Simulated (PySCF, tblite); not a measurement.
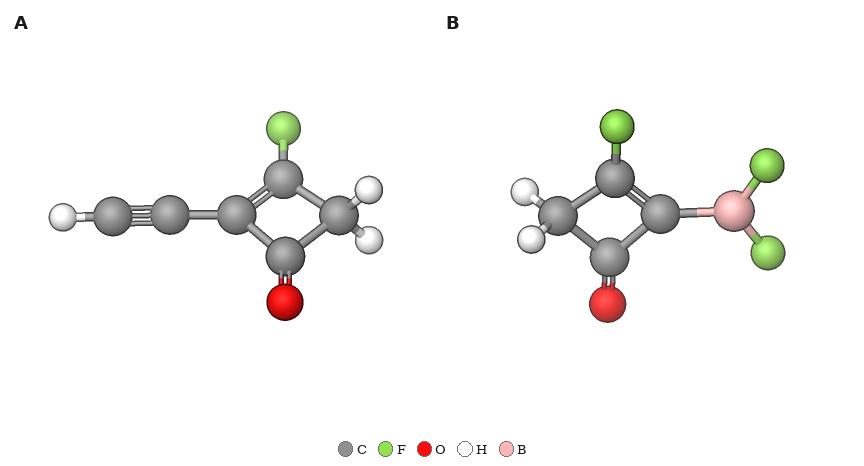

Two related species, optimised with GFN2-xTB; properties computed with PySCF 2.14.0. Both: charge 0, singlet.

Identify both.

Answer. A is C6H3FO (C#CC1=C(F)CC1=O), B is C4H2BF3O (O=C1CC(F)=C1B(F)F).

Compare them. With CAM-B3LYP/def2-SVPD: dipole moment (D), HOMO–LUMO gap (eV), HOMO energy (Kohn–Sham orbital) (eV), lowest vertical singlet excitation (eV), mean static polarisability (bohr³). With PBE0/pcSseg-1: shielding of O (ppm), Hirshfeld charge of O (e), IAO charge of O (e). With GFN2-xTB: mean O–C length (Å).

```tsv
quantity	A	B
dipole moment (D)	2.22	3.34
HOMO–LUMO gap (eV)	8.19	8.25
HOMO energy (Kohn–Sham orbital) (eV)	−8.89	−9.36
lowest vertical singlet excitation (eV)	4.29	4.24
mean static polarisability (bohr³)	72.8	60.9
shielding of O (ppm)	−237.7	−249.2
Hirshfeld charge of O (e)	−0.23	−0.23
IAO charge of O (e)	−0.38	−0.37
mean O–C length (Å)	1.191	1.189
```

Each is one conformer, and GFN2-xTB frequency runs at these geometries show minima.

The geometry is semi-empirical. Around B such bond lengths and angles can be off by a tenth of an ångström or more and by several degrees, and values that hang on the shape move with them.

Wall times with 11 atoms in the input: PBE0/pcSseg-1 NMR shielding in PySCF (2 runs), 14 to 20 s each; TDDFT CAM-B3LYP/def2-SVPD in PySCF (2 runs), 30 to 48 s each. They ran on one thread of Arm Neoverse V2. The hosts were shared with other jobs, which can slow a run.
